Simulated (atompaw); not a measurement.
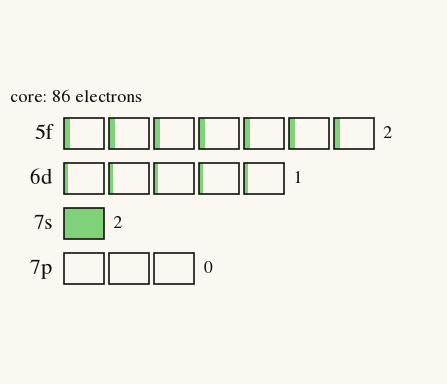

The valence shells of the reference configuration: a box for each of the 2l + 1 orbitals, shaded by the share of the shell that is filled, with the electron count at the right.

**Pseudopotential generation for Pa**

Protactinium (Pa, Z = 91), core [Rn], reference valence 5f2 6d1 7s2 7p0, valence charge 5. Computed at this level: PAW (atompaw) potential, LDA (PW92), scalar-relativistic, made with atompaw 4.2.0.5.

**Output**
```
 Completed calculations for Pa (AE)

 Exchange-correlation type: LDA, Perdew-Wang correlation

 Radial integration grid is logarithmic
 r0 =   7.6178356E-05 h =   6.9322304E-03   n =      2001 rmax =   8.0000000E+01

 Scalar relativistic calculation

 AEatom converged in  38 iterations
   nz     =  91.00
   delta  =       9.447348169515E-16

 All Electron Orbital energies:
  n  l      occupancy      energy
  1  0      2.0000000E+00 -8.3031723E+03
  2  0      2.0000000E+00 -1.5460604E+03
  3  0      2.0000000E+00 -3.8880391E+02
  4  0      2.0000000E+00 -9.8257084E+01
  5  0      2.0000000E+00 -2.1662901E+01
  6  0      2.0000000E+00 -3.3741932E+00
  7  0      2.0000000E+00 -3.1746326E-01
  2  1      6.0000000E+00 -1.2889211E+03
  3  1      6.0000000E+00 -3.1726750E+02
  4  1      6.0000000E+00 -7.4887110E+01
  5  1      6.0000000E+00 -1.4470005E+01
  6  1      6.0000000E+00 -1.6557449E+00
  7  1      0.0000000E+00 -9.0934341E-02
  3  2      1.0000000E+01 -2.5426365E+02
  4  2      1.0000000E+01 -5.1064268E+01
  5  2      1.0000000E+01 -6.8457444E+00
  6  2      1.0000000E+00 -1.8387310E-01
  4  3      1.4000000E+01 -2.5663632E+01
  5  3      2.0000000E+00 -1.8362681E-01

 Total energy
   Total                    :   -54384.52057658830745

 ---
 Completed calculations for Pa (SC)

 Exchange-correlation type: LDA, Perdew-Wang correlation

 Radial integration grid is logarithmic
 r0 =   7.6178356E-05 h =   6.9322304E-03   n =      2001 rmax =   8.0000000E+01

 Scalar relativistic calculation

 SCatom converged in   2 iterations
   nz     =  91.00
   delta  =       5.658134274294E-17

 Valence Electron Orbital energies:
  n  l      occupancy      energy
   7  0      2.0000000E+00 -3.1746326E-01
   7  1      0.0000000E+00 -9.0934341E-02
   6  2      1.0000000E+00 -1.8387310E-01
   5  3      2.0000000E+00 -1.8362681E-01

 Total energy
   Total                    :   -54384.52057657887053
   Valence                  :     -901.50998611858643

 PAW parameters:
       lmax =            3
         rc =    3.0133648230640806
        irc =         1528
   rc_shape =    2.6051142603703599
    rc_vloc =    2.1013298032022694
    rc_core =    2.9513423873679718
   Vloc: VPS match (norm-conservation) with l= 4;e=   0.0000E+00
   Projector type: improved polynomial pseudization + Vanderbilt ortho.
   Sinc^2 compensation charge shape zeroed at   2.6051E+00

 Number of basis functions     8
 No.   n  nodes  l      Energy         Cp coeff         Occ
  1    7    6    0   -0.3174633E+00  0.8628644E+02  0.2000000E+01
  2  999    7    0    0.7000000E+00  0.6306601E+01  0.0000000E+00
  3    7    5    1   -0.9093434E-01  0.3560126E+03  0.0000000E+00
  4  999    6    1    0.4500000E+00  0.1283648E+02  0.0000000E+00
  5    6    3    2   -0.1838731E+00  0.6203617E+01  0.1000000E+01
  6  999    4    2    0.4300000E+01  0.1422461E+00  0.0000000E+00
  7    5    1    3   -0.1836268E+00  0.3561844E+01  0.2000000E+01
  8  999    2    3    0.1500000E+00 -0.4715773E+01  0.0000000E+00

 Eigenvalues of overlap operator (in the basis of projectors):
    1        1.28499846E-01
    2        1.46887412E+00
    3        3.64848513E+00
    4        1.00793920E+01
    5        6.18203351E+02
    6        6.02064371E+03
    7        6.57536029E+03
    8        9.35546972E+04

 Orbital leakage outside PAW augmentation regions
   orb  is_core?  %out_of_sphere
   1 0    T           0.00
   2 0    T           0.00
   3 0    T           0.00
   4 0    T          -0.00
   5 0    T           0.00
   6 0    T           0.67
   7 0    F          79.14
   2 1    T           0.00
   3 1    T           0.00
   4 1    T           0.00
   5 1    T           0.00
   6 1    T           5.08
   7 1    F          95.38
   3 2    T           0.00
   4 2    T           0.00
   5 2    T           0.00
   6 2    F          50.98
   4 3    T           0.00
   5 3    F           6.74

 Summary of PAW energies
   Total valence energy     :   -901.50999186397326
   Smooth energy            :      6.32363015605588
   One center               :   -907.83362202002911
   Smooth kinetic           :      2.06659777862436
   Vloc energy              :     -0.43895033603223
   Smooth exch-corr         :     -3.89345088794723
   One-center xc            :   -894.38257624629750
```

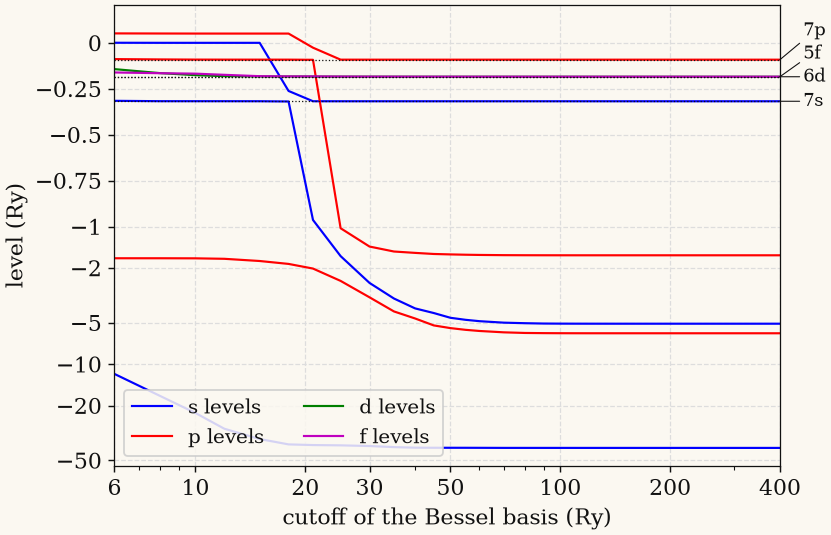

The pseudo-atom Hamiltonian at the reference potential is diagonalised in spherical Bessel functions (20 bohr box) up to the cutoff. Curves: the lowest levels of each channel that holds a bound state. Dotted lines: the all-electron valence levels.

- Ghost states: below the valence levels: s at -551.7 eV, p at -81.1 eV, s at -69.1 eV, p at -22.0 eV. A ghost is a state of the pseudo-atom that lies below a valence level of its channel, or is bound in a channel without one, and matches no all-electron valence level; bound levels above the valence ones can be real empty states. In Ry: s -40.55, p -5.96, s -5.08, p -1.62.
- Onset of the ghost: the lowest s curve lies clearly below the lowest valence level of its channel already at the lowest cutoff, 6 Ry, and ends at -40.55 Ry.
- All-electron valence levels: 7s: -0.32 Ry; 7p: -0.09 Ry; 6d: -0.18 Ry; 5f: -0.18 Ry.

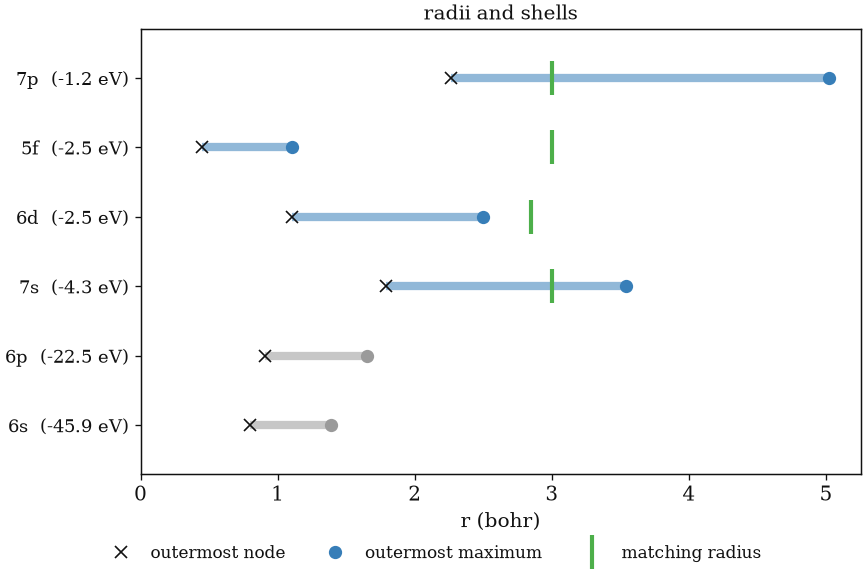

Outer shells of the all-electron reference atom: each bar runs from the outermost node (or the nucleus) to the outermost maximum of u(r); the tick is the radius chosen for the pseudo-wave. Shells without a tick have no pseudo-wave of their own. Levels, nodes and maxima are from ld1.x, scalar-relativistic.

- Radii against the shells: 7s: 3.00 bohr, between node and maximum; 6d: 2.85 bohr, outside the maximum; 5f: 3.00 bohr, outside the maximum; 7p: 3.00 bohr, between node and maximum.

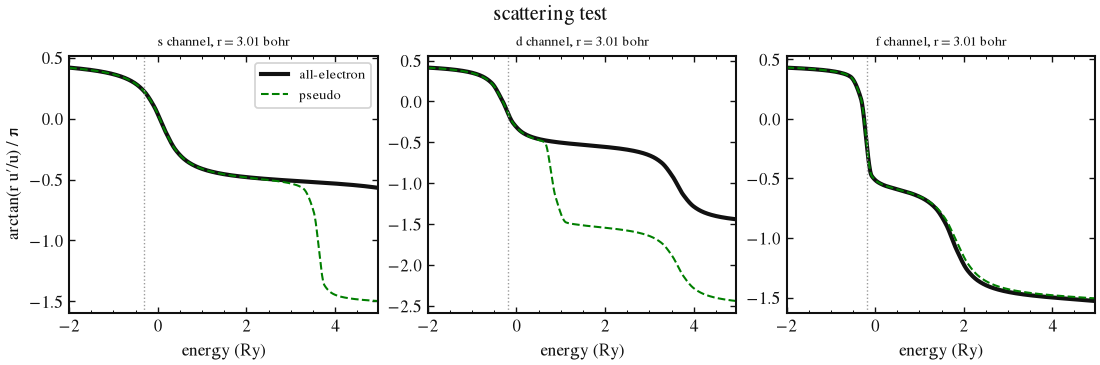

Unwrapped phase arctan(r u′/u) in units of π against energy, all-electron (solid) and pseudo (dashed); the pseudo phase is matched to the all-electron one at the reference energy. Here u = r R(r). The dotted line marks the reference energy of the channel. Not drawn: p: not judged, the stored energies step over a narrow level.

- Poles, where the radial function vanishes at the test radius: s: all-electron at 2.6 Ry, pseudo at 2.4 Ry; d: all-electron at 0.9 Ry, pseudo at 0.6 and 1.3 Ry; f: all-electron at -0.0 and 4.0 Ry, pseudo at -0.0 and 4.7 Ry.
- Range over which the phases agree within 0.05 rad: s: up to about 2.8 Ry; d: up to about 0.5 Ry; f: up to about 1.4 Ry. The potential isn't sound: its ghost test gives ghost states below the valence levels: s at -551.7 eV, p at -81.1 eV, s at -69.1 eV, p at -22.0 eV.

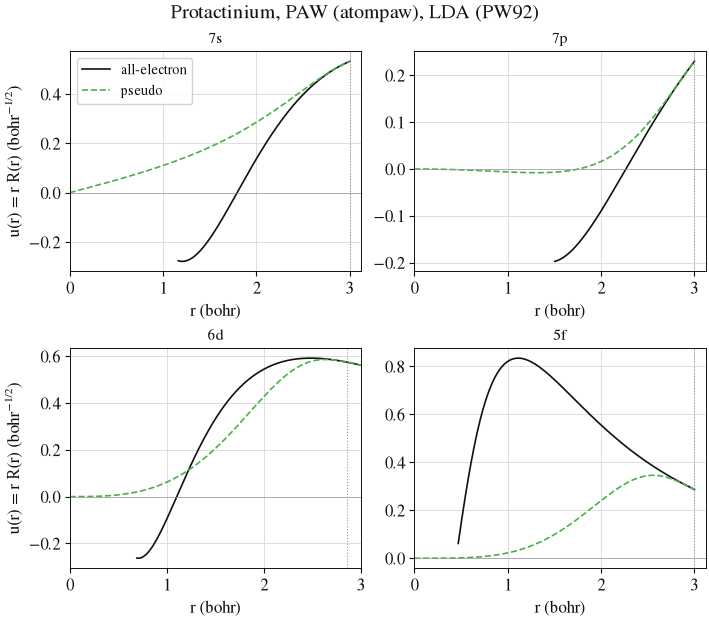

All-electron valence functions (solid) with their pseudo partners (dashed). Dotted lines mark the matching radii. The innermost oscillations of some all-electron curves aren't drawn. Pseudo-waves: 7s has no node; 7p has a shallow node near 1.7 bohr; 6d has no node; 5f has no node.

**Input**
```
Pa 91
LDA-PW scalarrelativistic loggrid 2001 logderivrange -2 5 176
7 7 6 5 0 0
7 1 0
6 2 1
5 3 2
0 0 0
c
c
c
c
c
c
v
c
c
c
c
c
v
c
c
c
v
c
v
3
3.00 2.60 2.10 2.95
y
0.7
n
y
0.45
n
y
4.3
n
y
0.15
n
custom polynom2 7 10 vanderbiltortho sinc
4 0 vpsmatchnc
3.00
3.00
3.00
3.00
2.85
2.85
3.00
3.00
```

The lines that ask for output files, and the closing END, are left off the end of the input.

Command:
```bash
atompaw < Pa.input > Pa.log
```

**Summary**

- outcome: generated, with a ghost state
- cutoffs needed: 15 Ry and 40 Ry (the cutoffs, on a coarse ladder, from which the occupation-weighted sum of valence levels, in a spherical-Bessel basis at the reference potential, stays within 10 and 1 mRy of its value at 400 Ry); ghost states and empty shells don't enter this sum
- ghost test: ghost states below the valence levels: s at -551.7 eV, p at -81.1 eV, s at -69.1 eV, p at -22.0 eV (spherical-Bessel basis up to 400 Ry, 20 bohr box)
- lowest eigenvalue of the overlap operator S in a Bessel basis (separate test): 0.15 (s channel)
- overlap eigenvalues printed by atompaw (projector basis): 0.128, 1.47, 3.65, 10.1, 618, 6.02e+03, 6.58e+03, 9.36e+04
- share of each valence orbital outside the PAW sphere: 7s 79 %, 7p 95 %, 6d 51 %, 5f 7 %
- clearest signs, in the scattering phases, of states that the all-electron atom lacks: d near 1.3 Ry
- range over which the phases arctan(r u′/u) at the test radius agree within 0.05 rad (a looser test near the poles than one of phase shifts): s: up to about 2.8 Ry; d: up to about 0.5 Ry; f: up to about 1.4 Ry; p: not judged, the stored energies step over a narrow level
- valence energy, all-electron and PAW: −901.5100 and −901.5100 Ry
- hardware: 1 CPU thread, shared host
- wall time: 18 s

**Remarks**

The potential has a bound ghost state, so it can't be used as it stands. The scattering phases part by more than π/2 and stay apart in s from about 3.6 Ry: a level there is either far displaced or one that only the pseudo-atom has.
